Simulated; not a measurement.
# The potential across Sr/Pt(111)

A slab of Sr/Pt(111) between vacuum on both sides (LDA, 6 × 6 k-points in the plane). The curve is the electrostatic potential energy of an electron, averaged over planes parallel to the surface; zero is the Fermi level.

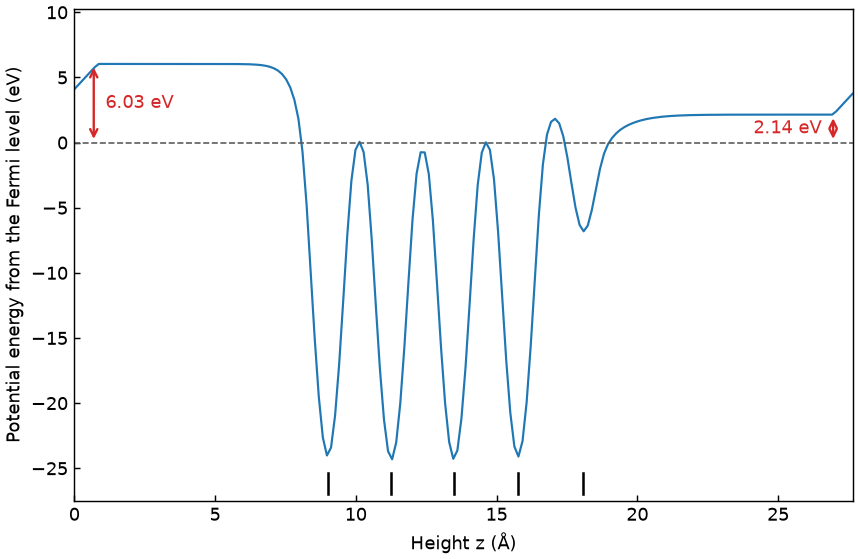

Away from the slab the potential is flat, and its height above the Fermi level is the work function: 2.14 eV on the upper face and 6.03 eV on the lower one. The difference of 3.89 eV is the step that the slab's dipole makes between its two sides. The kink at the cell's edge is the counter-step of the dipole correction. The ticks at the foot mark the five atomic layers, the adsorbate among them, 9.1 Å from the first to the last. There is one Sr atom to 26.6 Å² of surface. Sr sits on the upper face alone, in fcc hollows; whether it would rather sit elsewhere isn't told here. The lower face is bare. Near the atoms the curve depends on how their cores are smoothed; only its flat parts count here. With so few layers the work function can still change by about a tenth of an eV as the slab grows.

Values given without a source come from calculations.

Cost of the run (relaxation of atoms and DOS, LDA, SrPt16, 17 atoms, k-mesh 6×6×1, cutoff 420 eV): 5 min of wall time on 4 threads of Arm Neoverse V1, shared host.
